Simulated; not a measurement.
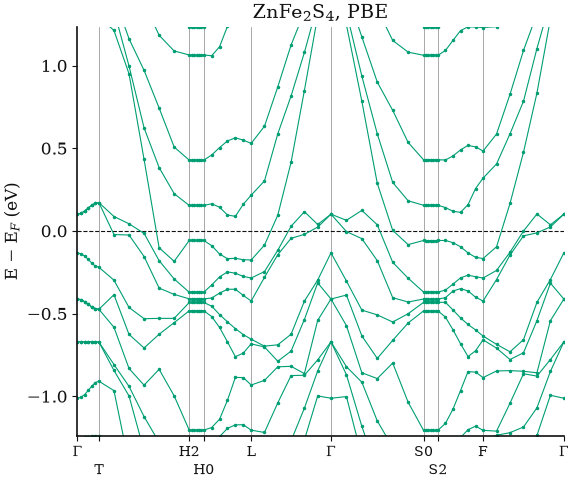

Band structure. Energies are counted from the Fermi level. The path runs straight from each named point to the next. The path has few k points, so lines between them are rough.

System: ZnFe₂S₄, space group R3m (No. 160), 7 atoms in the cell.

```cif
data_structure
_symmetry_space_group_name_H-M 'P 1'
_symmetry_Int_Tables_number 1
_cell_length_a 3.5929
_cell_length_b 3.5929
_cell_length_c 11.7137
_cell_angle_alpha 81.178
_cell_angle_beta 98.822
_cell_angle_gamma 120.000
_cell_volume 128.89
loop_
_atom_site_label
_atom_site_type_symbol
_atom_site_fract_x
_atom_site_fract_y
_atom_site_fract_z
_atom_site_occupancy
S1 S 0.45900 0.54100 0.37700 1
S2 S 0.29400 0.70600 0.88200 1
S3 S 0.87200 0.12800 0.61600 1
S4 S 0.04000 0.96000 0.12000 1
Zn1 Zn 0.39600 0.60400 0.18800 1
Fe1 Fe 0.16600 0.83400 0.49800 1
Fe2 Fe 0.93700 0.06300 0.81100 1
```

Computed with an electronic-structure code: DFT with PBE, PAW plane waves, no spin polarisation, 8×8×8 k mesh, 420 eV cutoff.

Q: Is there a gap at the Fermi level?

A: A metal: bands cross the Fermi level along this path.

Q: Which levels at F lie nearest to the Fermi level?

A: At F the nearest levels lie 0.17 eV below and 0.32 eV above the Fermi level.

The run has no spin polarisation, so a magnetic state may lie lower. The structure was built from a prototype or by substitution, so it need not be a known phase. The atoms aren't at rest in this cell (largest force 3.8 eV/Å), so the relaxed material can differ. The cell is at −7 GPa in this functional.

Time and hardware: the run behind this (7 atoms in its input) took 64 s of wall time on one thread (processor not recorded). The program was a development build.
